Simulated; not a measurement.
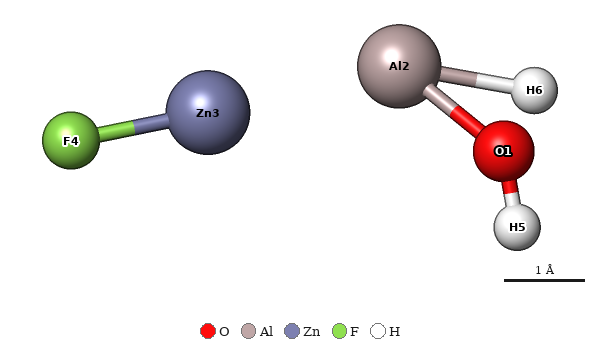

**Figure 1.** The starting structure (ball-and-stick view, seen at a tilt; atoms are numbered from 1 in the order of the input). Sticks mark near contacts. Bond lengths as drawn: Al–H 1.74 Å, Al–O 1.89 Å, F–Zn 1.79 Å and H–O 0.98 Å.

**AlZnH2OF: molecular dynamics (part 1 of 5)**

The run: molecular dynamics of AlZnH2OF. Method and program: RKS B3LYP/def2-mTZVP.

It belongs to a series of runs on one base structure; here: dynamics from the highest image of the converged band. Figures and captions count atoms from 1; the log counts them from 0 in places.

## The input
```yaml
crystal:
  periodic: [false, false, false]
  atoms:
    - { symbol: O, position_ang: [-0.433888, 1.606319, -0.439053] }
    - { symbol: Al, position_ang: [0.404697, 0.450373, 0.798625] }
    - { symbol: Zn, position_ang: [0.715994, -1.965861, 0.068645] }
    - { symbol: F, position_ang: [0.960548, -3.689013, -0.360465] }
    - { symbol: H, position_ang: [-1.309974, 1.569082, -0.869938] }
    - { symbol: H, position_ang: [-0.337378, 2.0291, 0.802174] }
basis:
  gaussian: { orbitals: def2-mTZVP }
hamiltonian:
  xc: b3lyp
md:
  timestep: 0.5
  n_steps: 200
  ensemble: nve
  temperature: 300.0
  initial_velocities: maxwell_boltzmann
  seed: 11536
```

Launch command:
```bash
dft run input.yaml --threads 2 --pin off --max-ram 3072MiB --backend cpu --events-out ev --progress --plain --runs-dir out
```

## Log
```
Engine: dft, x86_64-unknown-linux-gnu
Functional definition: B3LYP
  parameter a0 = 0.2
  parameter ax = 0.72
  parameter ac = 0.81
  exchange = (1 - a0 - ax)*slater_x + ax*b88_x + a0*exact_x
  correlation = (1 - ac)*vwn_rpa_c + ac*lyp_c
1052 factors; integrals over basis functions are off by at most 4.5e-4 eV
mean field evaluation 1: about -59804.6018 eV, gradient 8.4e1 eV
mean field evaluation 2: about -59679.9531 eV, gradient 2.4e2 eV
mean field evaluation 4: about -59814.2343 eV, gradient 3.5e1 eV
mean field evaluation 8: about -59816.4871 eV, gradient 2.6e-1 eV
mean field evaluation 16: about -59816.5501 eV, gradient 1.5e-4 eV
mean field -59816.55012466 eV, -2198.2176719674 hartree, gradient 2.7e-5 eV, S^2 0.000000; 0 other end points of the search recorded, 0 dependent functions left out
the calculation of the forces begins
reference -59816.55037803 eV, -2198.2176812786 hartree; 31, 31 occupied and 73, 73 virtual orbitals, 1052 factors
md step     0: t =     0.00 fs  T =   300.0 K  F+E_penalty+E_count = -59816.55012466 eV  E_kin = 0.155112 eV  conserved = -59816.39501266 eV  (30 SCF iters)
these checks for a lower state are left out or cut short: starts, cluster_reference, orbital_swaps, neighbouring_geometries, increment
1052 factors; integrals over basis functions are off by at most 4.5e-4 eV
mean field -59816.55094358 eV, -2198.2177020621 hartree, gradient 1.4e-5 eV, S^2 0.000000; 0 other end points of the search recorded, 0 dependent functions left out
the calculation of the forces begins
reference -59816.55119699 eV, -2198.2177113746 hartree; 31, 31 occupied and 73, 73 virtual orbitals, 1052 factors
md step     1: t =     0.50 fs  T =   301.6 K  F+E_penalty+E_count = -59816.55094358 eV  E_kin = 0.155951 eV  conserved = -59816.39499234 eV  (34 SCF iters)
[... from here on the SCF iterations and repeated set-up lines of each step are left out, up to the last step ...]
md step     2: t =     1.00 fs  T =   306.9 K  F+E_penalty+E_count = -59816.55363172 eV  E_kin = 0.158678 eV  conserved = -59816.39495341 eV  (34 SCF iters)
md step     3: t =     1.50 fs  T =   316.9 K  F+E_penalty+E_count = -59816.55878048 eV  E_kin = 0.163876 eV  conserved = -59816.39490495 eV  (34 SCF iters)
md step     4: t =     2.00 fs  T =   333.2 K  F+E_penalty+E_count = -59816.56714986 eV  E_kin = 0.172295 eV  conserved = -59816.39485523 eV  (34 SCF iters)
md step     5: t =     2.50 fs  T =   357.3 K  F+E_penalty+E_count = -59816.57954680 eV  E_kin = 0.184740 eV  conserved = -59816.39480721 eV  (34 SCF iters)
md step     6: t =     3.00 fs  T =   390.7 K  F+E_penalty+E_count = -59816.59678577 eV  E_kin = 0.202029 eV  conserved = -59816.39475690 eV  (34 SCF iters)
md step     7: t =     3.50 fs  T =   435.3 K  F+E_penalty+E_count = -59816.61975515 eV  E_kin = 0.225059 eV  conserved = -59816.39469589 eV  (34 SCF iters)
md step     8: t =     4.00 fs  T =   493.1 K  F+E_penalty+E_count = -59816.64954981 eV  E_kin = 0.254932 eV  conserved = -59816.39461768 eV  (34 SCF iters)
md step     9: t =     4.50 fs  T =   566.8 K  F+E_penalty+E_count = -59816.68758300 eV  E_kin = 0.293061 eV  conserved = -59816.39452182 eV  (34 SCF iters)
md step    10: t =     5.00 fs  T =   659.9 K  F+E_penalty+E_count = -59816.73560152 eV  E_kin = 0.341185 eV  conserved = -59816.39441696 eV  (34 SCF iters)
md step    11: t =     5.50 fs  T =   776.0 K  F+E_penalty+E_count = -59816.79556386 eV  E_kin = 0.401244 eV  conserved = -59816.39431950 eV  (34 SCF iters)
md step    12: t =     6.00 fs  T =   919.0 K  F+E_penalty+E_count = -59816.86939593 eV  E_kin = 0.475145 eV  conserved = -59816.39425062 eV  (34 SCF iters)
md step    13: t =     6.50 fs  T =  1091.7 K  F+E_penalty+E_count = -59816.95867153 eV  E_kin = 0.564440 eV  conserved = -59816.39423189 eV  (34 SCF iters)
md step    14: t =     7.00 fs  T =  1295.9 K  F+E_penalty+E_count = -59817.06428668 eV  E_kin = 0.670007 eV  conserved = -59816.39427925 eV  (34 SCF iters)
md step    15: t =     7.50 fs  T =  1531.4 K  F+E_penalty+E_count = -59817.18620736 eV  E_kin = 0.791807 eV  conserved = -59816.39440038 eV  (34 SCF iters)
md step    16: t =     8.00 fs  T =  1796.3 K  F+E_penalty+E_count = -59817.32334140 eV  E_kin = 0.928749 eV  conserved = -59816.39459274 eV  (34 SCF iters)
md step    17: t =     8.50 fs  T =  2086.3 K  F+E_penalty+E_count = -59817.47356533 eV  E_kin = 1.078724 eV  conserved = -59816.39484146 eV  (31 SCF iters)
md step    18: t =     9.00 fs  T =  2395.9 K  F+E_penalty+E_count = -59817.63391472 eV  E_kin = 1.238788 eV  conserved = -59816.39512657 eV  (34 SCF iters)
md step    19: t =     9.50 fs  T =  2718.2 K  F+E_penalty+E_count = -59817.80085392 eV  E_kin = 1.405424 eV  conserved = -59816.39542952 eV  (33 SCF iters)
md step    20: t =    10.00 fs  T =  3045.8 K  F+E_penalty+E_count = -59817.97053553 eV  E_kin = 1.574801 eV  conserved = -59816.39573488 eV  (34 SCF iters)
md step    21: t =    10.50 fs  T =  3371.0 K  F+E_penalty+E_count = -59818.13899779 eV  E_kin = 1.742960 eV  conserved = -59816.39603822 eV  (32 SCF iters)
md step    22: t =    11.00 fs  T =  3686.2 K  F+E_penalty+E_count = -59818.30224612 eV  E_kin = 1.905910 eV  conserved = -59816.39633586 eV  (31 SCF iters)
md step    23: t =    11.50 fs  T =  3983.6 K  F+E_penalty+E_count = -59818.45631738 eV  E_kin = 2.059696 eV  conserved = -59816.39662136 eV  (31 SCF iters)
md step    24: t =    12.00 fs  T =  4256.0 K  F+E_penalty+E_count = -59818.59741288 eV  E_kin = 2.200534 eV  conserved = -59816.39687907 eV  (31 SCF iters)
md step    25: t =    12.50 fs  T =  4496.9 K  F+E_penalty+E_count = -59818.72215833 eV  E_kin = 2.325071 eV  conserved = -59816.39708732 eV  (31 SCF iters)
md step    26: t =    13.00 fs  T =  4701.2 K  F+E_penalty+E_count = -59818.82793795 eV  E_kin = 2.430710 eV  conserved = -59816.39722762 eV  (31 SCF iters)
md step    27: t =    13.50 fs  T =  4865.9 K  F+E_penalty+E_count = -59818.91316422 eV  E_kin = 2.515872 eV  conserved = -59816.39729251 eV  (31 SCF iters)
md step    28: t =    14.00 fs  T =  4990.1 K  F+E_penalty+E_count = -59818.97737020 eV  E_kin = 2.580082 eV  conserved = -59816.39728833 eV  (31 SCF iters)
md step    29: t =    14.50 fs  T =  5074.8 K  F+E_penalty+E_count = -59819.02108780 eV  E_kin = 2.623857 eV  conserved = -59816.39723099 eV  (31 SCF iters)
md step    30: t =    15.00 fs  T =  5122.3 K  F+E_penalty+E_count = -59819.04557178 eV  E_kin = 2.648431 eV  conserved = -59816.39714125 eV  (31 SCF iters)
md step    31: t =    15.50 fs  T =  5135.8 K  F+E_penalty+E_count = -59819.05246262 eV  E_kin = 2.655426 eV  conserved = -59816.39703711 eV  (36 SCF iters)
md step    32: t =    16.00 fs  T =  5118.7 K  F+E_penalty+E_count = -59819.04349391 eV  E_kin = 2.646563 eV  conserved = -59816.39693046 eV  (36 SCF iters)
md step    33: t =    16.50 fs  T =  5074.1 K  F+E_penalty+E_count = -59819.02031168 eV  E_kin = 2.623487 eV  conserved = -59816.39682434 eV  (36 SCF iters)
md step    34: t =    17.00 fs  T =  5004.9 K  F+E_penalty+E_count = -59818.98443391 eV  E_kin = 2.587718 eV  conserved = -59816.39671583 eV  (36 SCF iters)
md step    35: t =    17.50 fs  T =  4914.0 K  F+E_penalty+E_count = -59818.93731945 eV  E_kin = 2.540721 eV  conserved = -59816.39659873 eV  (36 SCF iters)
md step    36: t =    18.00 fs  T =  4804.3 K  F+E_penalty+E_count = -59818.88048795 eV  E_kin = 2.484018 eV  conserved = -59816.39647020 eV  (70 SCF iters)
md step    37: t =    18.50 fs  T =  4679.1 K  F+E_penalty+E_count = -59818.81559684 eV  E_kin = 2.419262 eV  conserved = -59816.39633445 eV  (38 SCF iters)
md step    38: t =    19.00 fs  T =  4541.6 K  F+E_penalty+E_count = -59818.74440637 eV  E_kin = 2.348202 eV  conserved = -59816.39620419 eV  (37 SCF iters)
md step    39: t =    19.50 fs  T =  4395.3 K  F+E_penalty+E_count = -59818.66862149 eV  E_kin = 2.272527 eV  conserved = -59816.39609484 eV  (39 SCF iters)
md step    40: t =    20.00 fs  T =  4242.8 K  F+E_penalty+E_count = -59818.58968870 eV  E_kin = 2.193673 eV  conserved = -59816.39601601 eV  (38 SCF iters)
md step    41: t =    20.50 fs  T =  4086.2 K  F+E_penalty+E_count = -59818.50867053 eV  E_kin = 2.112705 eV  conserved = -59816.39596520 eV  (40 SCF iters)
md step    42: t =    21.00 fs  T =  3926.9 K  F+E_penalty+E_count = -59818.42628758 eV  E_kin = 2.030359 eV  conserved = -59816.39592898 eV  (39 SCF iters)
md step    43: t =    21.50 fs  T =  3766.1 K  F+E_penalty+E_count = -59818.34311279 eV  E_kin = 1.947222 eV  conserved = -59816.39589061 eV  (39 SCF iters)
md step    44: t =    22.00 fs  T =  3605.1 K  F+E_penalty+E_count = -59818.25980677 eV  E_kin = 1.863968 eV  conserved = -59816.39583831 eV  (33 SCF iters)
md step    45: t =    22.50 fs  T =  3445.6 K  F+E_penalty+E_count = -59818.17726919 eV  E_kin = 1.781498 eV  conserved = -59816.39577135 eV  (33 SCF iters)
md step    46: t =    23.00 fs  T =  3289.8 K  F+E_penalty+E_count = -59818.09663235 eV  E_kin = 1.700934 eV  conserved = -59816.39569786 eV  (33 SCF iters)
md step    47: t =    23.50 fs  T =  3140.0 K  F+E_penalty+E_count = -59818.01911819 eV  E_kin = 1.623488 eV  conserved = -59816.39563028 eV  (33 SCF iters)
md step    48: t =    24.00 fs  T =  2998.3 K  F+E_penalty+E_count = -59817.94583280 eV  E_kin = 1.550253 eV  conserved = -59816.39557932 eV  (33 SCF iters)
md step    49: t =    24.50 fs  T =  2866.4 K  F+E_penalty+E_count = -59817.87758989 eV  E_kin = 1.482039 eV  conserved = -59816.39555083 eV  (33 SCF iters)
md step    50: t =    25.00 fs  T =  2745.0 K  F+E_penalty+E_count = -59817.81482450 eV  E_kin = 1.419282 eV  conserved = -59816.39554287 eV  (32 SCF iters)
md step    51: t =    25.50 fs  T =  2634.4 K  F+E_penalty+E_count = -59817.75762733 eV  E_kin = 1.362081 eV  conserved = -59816.39554668 eV  (32 SCF iters)
md step    52: t =    26.00 fs  T =  2534.3 K  F+E_penalty+E_count = -59817.70588345 eV  E_kin = 1.310331 eV  conserved = -59816.39555207 eV  (32 SCF iters)
md step    53: t =    26.50 fs  T =  2444.5 K  F+E_penalty+E_count = -59817.65945035 eV  E_kin = 1.263899 eV  conserved = -59816.39555091 eV  (32 SCF iters)
md step    54: t =    27.00 fs  T =  2364.9 K  F+E_penalty+E_count = -59817.61829518 eV  E_kin = 1.222751 eV  conserved = -59816.39554403 eV  (39 SCF iters)
md step    55: t =    27.50 fs  T =  2295.7 K  F+E_penalty+E_count = -59817.58249984 eV  E_kin = 1.186956 eV  conserved = -59816.39554340 eV  (39 SCF iters)
md step    56: t =    28.00 fs  T =  2236.8 K  F+E_penalty+E_count = -59817.55208950 eV  E_kin = 1.156518 eV  conserved = -59816.39557152 eV  (39 SCF iters)
md step    57: t =    28.50 fs  T =  2187.5 K  F+E_penalty+E_count = -59817.52670466 eV  E_kin = 1.131050 eV  conserved = -59816.39565496 eV  (39 SCF iters)
md step    58: t =    29.00 fs  T =  2145.7 K  F+E_penalty+E_count = -59817.50520945 eV  E_kin = 1.109392 eV  conserved = -59816.39581768 eV  (39 SCF iters)
md step    59: t =    29.50 fs  T =  2106.7 K  F+E_penalty+E_count = -59817.48534410 eV  E_kin = 1.089267 eV  conserved = -59816.39607760 eV  (39 SCF iters)
md step    60: t =    30.00 fs  T =  2063.8 K  F+E_penalty+E_count = -59817.46349068 eV  E_kin = 1.067046 eV  conserved = -59816.39644449 eV  (41 SCF iters)
md step    61: t =    30.50 fs  T =  2007.0 K  F+E_penalty+E_count = -59817.43459922 eV  E_kin = 1.037686 eV  conserved = -59816.39691295 eV  (41 SCF iters)
md step    62: t =    31.00 fs  T =  1924.3 K  F+E_penalty+E_count = -59817.39239773 eV  E_kin = 0.994959 eV  conserved = -59816.39743848 eV  (41 SCF iters)
md step    63: t =    31.50 fs  T =  1803.1 K  F+E_penalty+E_count = -59817.33020307 eV  E_kin = 0.932295 eV  conserved = -59816.39790795 eV  (40 SCF iters)
md step    64: t =    32.00 fs  T =  1633.6 K  F+E_penalty+E_count = -59817.24275812 eV  E_kin = 0.844644 eV  conserved = -59816.39811432 eV  (42 SCF iters)
md step    65: t =    32.50 fs  T =  1414.9 K  F+E_penalty+E_count = -59817.12935794 eV  E_kin = 0.731572 eV  conserved = -59816.39778560 eV  (42 SCF iters)
md step    66: t =    33.00 fs  T =  1162.4 K  F+E_penalty+E_count = -59816.99771468 eV  E_kin = 0.601002 eV  conserved = -59816.39671255 eV  (42 SCF iters)
md step    67: t =    33.50 fs  T =   912.3 K  F+E_penalty+E_count = -59816.86663418 eV  E_kin = 0.471676 eV  conserved = -59816.39495828 eV  (40 SCF iters)
md step    68: t =    34.00 fs  T =   718.4 K  F+E_penalty+E_count = -59816.76447651 eV  E_kin = 0.371447 eV  conserved = -59816.39302932 eV  (40 SCF iters)
md step    69: t =    34.50 fs  T =   637.3 K  F+E_penalty+E_count = -59816.72124112 eV  E_kin = 0.329487 eV  conserved = -59816.39175394 eV  (40 SCF iters)
md step    70: t =    35.00 fs  T =   705.1 K  F+E_penalty+E_count = -59816.75635645 eV  E_kin = 0.364562 eV  conserved = -59816.39179414 eV  (40 SCF iters)
md step    71: t =    35.50 fs  T =   920.7 K  F+E_penalty+E_count = -59816.86918987 eV  E_kin = 0.476038 eV  conserved = -59816.39315206 eV  (40 SCF iters)
md step    72: t =    36.00 fs  T =  1245.4 K  F+E_penalty+E_count = -59817.03908029 eV  E_kin = 0.643905 eV  conserved = -59816.39517563 eV  (40 SCF iters)
md step    73: t =    36.50 fs  T =  1620.2 K  F+E_penalty+E_count = -59817.23477065 eV  E_kin = 0.837717 eV  conserved = -59816.39705382 eV  (39 SCF iters)
md step    74: t =    37.00 fs  T =  1988.4 K  F+E_penalty+E_count = -59817.42635820 eV  E_kin = 1.028067 eV  conserved = -59816.39829151 eV  (72 SCF iters)
md step    75: t =    37.50 fs  T =  2309.6 K  F+E_penalty+E_count = -59817.59295448 eV  E_kin = 1.194140 eV  conserved = -59816.39881420 eV  (40 SCF iters)
md step    76: t =    38.00 fs  T =  2563.6 K  F+E_penalty+E_count = -59817.72427405 eV  E_kin = 1.325478 eV  conserved = -59816.39879579 eV  (41 SCF iters)
md step    77: t =    38.50 fs  T =  2746.2 K  F+E_penalty+E_count = -59817.81837952 eV  E_kin = 1.419913 eV  conserved = -59816.39846692 eV  (40 SCF iters)
md step    78: t =    39.00 fs  T =  2863.2 K  F+E_penalty+E_count = -59817.87840228 eV  E_kin = 1.480399 eV  conserved = -59816.39800308 eV  (39 SCF iters)
md step    79: t =    39.50 fs  T =  2925.1 K  F+E_penalty+E_count = -59817.90990234 eV  E_kin = 1.512391 eV  conserved = -59816.39751126 eV  (39 SCF iters)
md step    80: t =    40.00 fs  T =  2944.0 K  F+E_penalty+E_count = -59817.91920313 eV  E_kin = 1.522155 eV  conserved = -59816.39704813 eV  (38 SCF iters)
md step    81: t =    40.50 fs  T =  2931.7 K  F+E_penalty+E_count = -59817.91246896 eV  E_kin = 1.515828 eV  conserved = -59816.39664047 eV  (39 SCF iters)
md step    82: t =    41.00 fs  T =  2899.0 K  F+E_penalty+E_count = -59817.89522234 eV  E_kin = 1.498920 eV  conserved = -59816.39630237 eV  (39 SCF iters)
md step    83: t =    41.50 fs  T =  2854.8 K  F+E_penalty+E_count = -59817.87207657 eV  E_kin = 1.476038 eV  conserved = -59816.39603884 eV  (40 SCF iters)
md step    84: t =    42.00 fs  T =  2805.9 K  F+E_penalty+E_count = -59817.84661127 eV  E_kin = 1.450764 eV  conserved = -59816.39584688 eV  (33 SCF iters)
md step    85: t =    42.50 fs  T =  2757.3 K  F+E_penalty+E_count = -59817.82137351 eV  E_kin = 1.425656 eV  conserved = -59816.39571792 eV  (33 SCF iters)
md step    86: t =    43.00 fs  T =  2712.3 K  F+E_penalty+E_count = -59817.79799284 eV  E_kin = 1.402357 eV  conserved = -59816.39563554 eV  (32 SCF iters)
md step    87: t =    43.50 fs  T =  2672.6 K  F+E_penalty+E_count = -59817.77741382 eV  E_kin = 1.381834 eV  conserved = -59816.39557991 eV  (33 SCF iters)
md step    88: t =    44.00 fs  T =  2639.4 K  F+E_penalty+E_count = -59817.76019891 eV  E_kin = 1.364668 eV  conserved = -59816.39553077 eV  (33 SCF iters)
md step    89: t =    44.50 fs  T =  2613.6 K  F+E_penalty+E_count = -59817.74683281 eV  E_kin = 1.351358 eV  conserved = -59816.39547520 eV  (33 SCF iters)
md step    90: t =    45.00 fs  T =  2596.5 K  F+E_penalty+E_count = -59817.73792697 eV  E_kin = 1.342516 eV  conserved = -59816.39541109 eV  (33 SCF iters)
md step    91: t =    45.50 fs  T =  2589.6 K  F+E_penalty+E_count = -59817.73425676 eV  E_kin = 1.338908 eV  conserved = -59816.39534826 eV  (33 SCF iters)
md step    92: t =    46.00 fs  T =  2594.2 K  F+E_penalty+E_count = -59817.73662433 eV  E_kin = 1.341323 eV  conserved = -59816.39530166 eV  (32 SCF iters)
md step    93: t =    46.50 fs  T =  2611.7 K  F+E_penalty+E_count = -59817.74564206 eV  E_kin = 1.350360 eV  conserved = -59816.39528251 eV  (33 SCF iters)
md step    94: t =    47.00 fs  T =  2642.5 K  F+E_penalty+E_count = -59817.76158185 eV  E_kin = 1.366293 eV  conserved = -59816.39528859 eV  (33 SCF iters)
md step    95: t =    47.50 fs  T =  2686.6 K  F+E_penalty+E_count = -59817.78440970 eV  E_kin = 1.389104 eV  conserved = -59816.39530589 eV  (33 SCF iters)
md step    96: t =    48.00 fs  T =  2743.8 K  F+E_penalty+E_count = -59817.81399423 eV  E_kin = 1.418678 eV  conserved = -59816.39531623 eV  (32 SCF iters)
md step    97: t =    48.50 fs  T =  2814.2 K  F+E_penalty+E_count = -59817.85036885 eV  E_kin = 1.455061 eV  conserved = -59816.39530792 eV  (37 SCF iters)
md step    98: t =    49.00 fs  T =  2898.4 K  F+E_penalty+E_count = -59817.89389129 eV  E_kin = 1.498609 eV  conserved = -59816.39528196 eV  (38 SCF iters)
md step    99: t =    49.50 fs  T =  2997.8 K  F+E_penalty+E_count = -59817.94521202 eV  E_kin = 1.549961 eV  conserved = -59816.39525109 eV  (39 SCF iters)
md step   100: t =    50.00 fs  T =  3113.6 K  F+E_penalty+E_count = -59818.00506801 eV  E_kin = 1.609836 eV  conserved = -59816.39523242 eV  (38 SCF iters)
md step   101: t =    50.50 fs  T =  3246.9 K  F+E_penalty+E_count = -59818.07399958 eV  E_kin = 1.678757 eV  conserved = -59816.39524263 eV  (38 SCF iters)
md step   102: t =    51.00 fs  T =  3397.8 K  F+E_penalty+E_count = -59818.15208687 eV  E_kin = 1.756795 eV  conserved = -59816.39529181 eV  (38 SCF iters)
md step   103: t =    51.50 fs  T =  3565.3 K  F+E_penalty+E_count = -59818.23878417 eV  E_kin = 1.843401 eV  conserved = -59816.39538297 eV  (38 SCF iters)
md step   104: t =    52.00 fs  T =  3747.0 K  F+E_penalty+E_count = -59818.33287981 eV  E_kin = 1.937368 eV  conserved = -59816.39551176 eV  (37 SCF iters)
md step   105: t =    52.50 fs  T =  3939.6 K  F+E_penalty+E_count = -59818.43257733 eV  E_kin = 2.036908 eV  conserved = -59816.39566967 eV  (39 SCF iters)
md step   106: t =    53.00 fs  T =  4138.5 K  F+E_penalty+E_count = -59818.53563960 eV  E_kin = 2.139788 eV  conserved = -59816.39585179 eV  (38 SCF iters)
md step   107: t =    53.50 fs  T =  4339.0 K  F+E_penalty+E_count = -59818.63948577 eV  E_kin = 2.243424 eV  conserved = -59816.39606204 eV  (38 SCF iters)
md step   108: t =    54.00 fs  T =  4535.1 K  F+E_penalty+E_count = -59818.74114750 eV  E_kin = 2.344832 eV  conserved = -59816.39631531 eV  (36 SCF iters)
md step   109: t =    54.50 fs  T =  4720.0 K  F+E_penalty+E_count = -59818.83705552 eV  E_kin = 2.440423 eV  conserved = -59816.39663231 eV  (33 SCF iters)
md step   110: t =    55.00 fs  T =  4884.9 K  F+E_penalty+E_count = -59818.92273738 eV  E_kin = 2.525712 eV  conserved = -59816.39702507 eV  (33 SCF iters)
md step   111: t =    55.50 fs  T =  5019.3 K  F+E_penalty+E_count = -59818.99263872 eV  E_kin = 2.595161 eV  conserved = -59816.39747805 eV  (31 SCF iters)
md step   112: t =    56.00 fs  T =  5110.6 K  F+E_penalty+E_count = -59819.04032950 eV  E_kin = 2.642389 eV  conserved = -59816.39794007 eV  (30 SCF iters)
md step   113: t =    56.50 fs  T =  5146.4 K  F+E_penalty+E_count = -59819.05923165 eV  E_kin = 2.660907 eV  conserved = -59816.39832512 eV  (30 SCF iters)
```

Timing: the B3LYP/def2-mTZVP dynamics run behind this (6 atoms in its input) took 3.4 min of wall time on 2 threads of AMD EPYC 9R45 (Zen 5), with a peak memory of 0.26 GiB. The host was shared, so the time is rough. The program was a development build.
